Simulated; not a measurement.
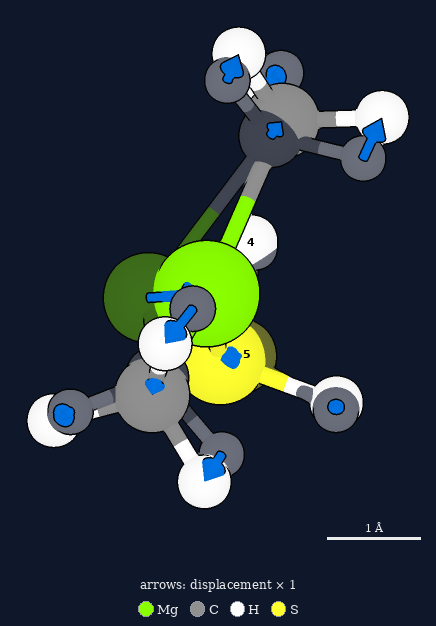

A constrained relaxation of C₂H₈MgS. The starting structure is drawn faded, the final one solid; blue arrows show the displacements, at their true length. The two geometries are superimposed by the best rigid fit.

A ball-and-stick model, seen from a free direction.

The reaction that was planned forms Mg1–S5, C2–H4 and breaks Mg1–C2, H4–S5 (atoms numbered from 1 in input order).

The calculation used RKS PBE0-D4/def2-SVP. Set-up: held fixed: the distance between atoms 1 (Mg) and 5 (S), the distance between atoms 2 (C) and 4 (H), the distance between atoms 1 (Mg) and 2 (C), the distance between atoms 4 (H) and 5 (S), counting from 1; force threshold 0.04 eV/Å; at most 150 steps.

Q: What did the optimiser do to the structure, and how much energy did it gain?

A: The energy falls by 29.4 kJ/mol in 6 geometry steps. The largest force component left free by the constraints goes from 0.65 to 0.021 eV/Å. The Mg atom moves most after the best rigid fit: 0.75 Å. Largest moves by element: Mg 0.75 Å, H 0.63 Å, S 0.31 Å, C 0.25 Å. Among the contacts that change: H–S 1.330 → 1.351 Å, C–Mg 2.107 → 2.090 Å, C–H 1.088 → 1.104 Å. Among the angles between lasting bonds that change: C–Mg–C 116.8° → 150.3°, Mg–C–H 93.2° → 98.3°, Mg–C–H 116.5° → 111.4°.

The PBE0-D4/def2-SVP run behind this (12 atoms in its input) took 13 s of wall time on 4 threads of virtual AMD Turin. Command: `dft run in.yaml --threads 4 --pin off --events-out ev --progress --plain --max-ram 9574MiB`. The host was shared, so the time is rough. The program was a development build.
